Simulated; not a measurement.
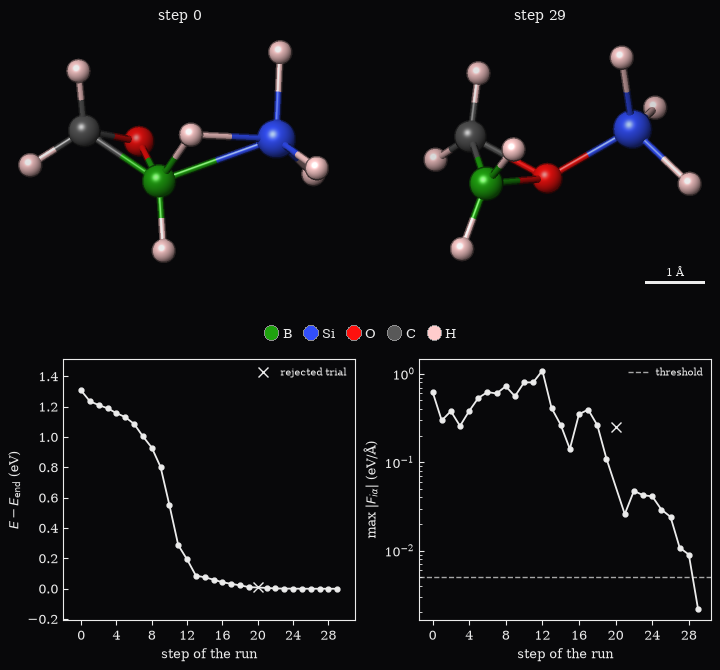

First and last geometry of a relaxation of CH$_{7}$BOSi (started from a transition state, displaced along its imaginary mode), with the history of the run. A ball-and-stick model, seen face on.

These are results of an electronic-structure code, RKS PBE0-D4/def2-TZVP, not measurements. (force threshold 0.005 eV/Å; at most 200 steps)

Q: What do the curves and the structures tell?

A: It converged. After 28 accepted moves (29 points after the start) the energy has fallen by 1.307 eV. The largest force component goes from 0.63 to 0.0022 eV/Å. The line search rejected the trial step at point 20 of the run, counted from 0. The largest moves after the best rigid fit, 1.35 Å, are those of O and H atoms. By element the largest moves are H 1.35 Å, O 1.34 Å, B 1.06 Å, Si 0.52 Å, C 0.49 Å. Near-neighbour distances that change, for instance: H–Si 1.621 → 2.971 Å, O–Si 2.742 → 1.678 Å, B–Si 2.134 → 2.920 Å, B–O 1.458 → 1.664 Å. New bonds form: O–Si (2.74 → 1.68 Å). Bonds break: H–Si (1.62 → 2.97 Å). Among the angles between lasting bonds that change: C–B–H 96.0° → 118.3°, O–B–H 127.5° → 109.9°, O–C–H 117.1° → 108.3°. The run took of the order of 2.1 core-minutes on a shared host.
